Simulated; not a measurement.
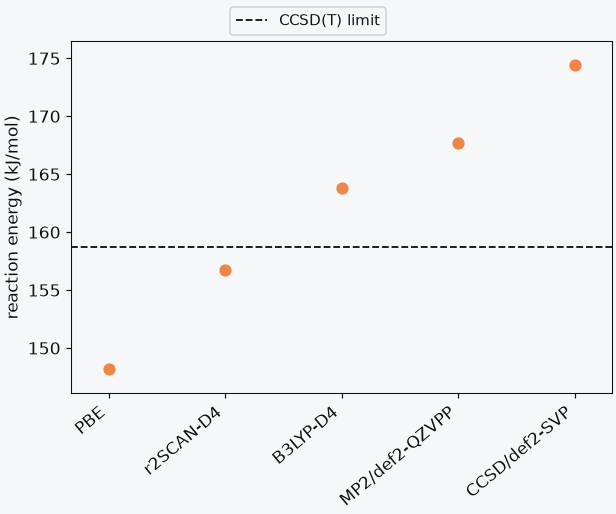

Electronic reaction energy of CH₆AlBO (BO[CH2][AlH2]) → CH₆AlBO (OC[BH][AlH2]) (SMILES in brackets) at several levels (functionals in def2-TZVPP unless a basis is named), isolated molecules at PBE0-D4 triple-zeta geometries, minima by their frequencies, no zero-point or thermal terms. The line is frozen-core CCSD(T) at the basis limit (MP2 extrapolated from triple and quadruple zeta, plus CCSD(T) less MP2 in a smaller set). No dispersion term is added to PBE. The distance of MP2/def2-QZVPP and CCSD/def2-SVP to the limit includes basis error.

Which level comes closest to the line (CCSD(T) limit), and which misses most?

Answer. Closest r2SCAN-D4 (156.7 kJ/mol), against 158.7 kJ/mol; farthest CCSD/def2-SVP (174.4 kJ/mol).

Give the values.

Answer.
```tsv
level	kJ/mol	less CCSD(T) limit
PBE	148.2	−10.5
r2SCAN-D4	156.7	−2.0
B3LYP-D4	163.8	5.1
MP2/def2-QZVPP	167.7	9.0
CCSD/def2-SVP	174.4	15.7
CCSD(T) limit	158.7	0.0
```

Known limits of this run: one conformer of each flexible molecule.
